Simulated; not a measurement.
# SnO seen along its three axes

SnO in the hexagonal space group P6₃/mmc; a = 3.381 Å and c = 6.416 Å. The picture shows the structure after relaxing cell and atoms with PBEsol.

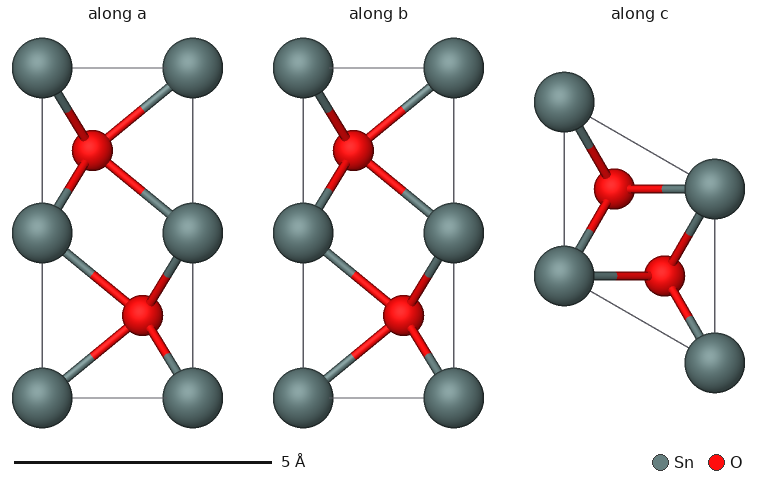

Down c the outline of the cell is a rhombus with angles of 60° and 120°, 3.38 Å on a side. The other two views show the cell's height c = 6.42 Å.

Atoms that lie behind one another merge in such a view: the 14 balls drawn show at 8 places down a, 8 places down b and 6 places down c.

The structure was constructed for the calculation and doesn't come from an experiment.

Run time: 31 s on 4 threads of Arm Neoverse V2, shared host (cell relaxation, PBEsol, SnO, 4 atoms, k-mesh 12×12×6, cutoff 1142.9 eV).
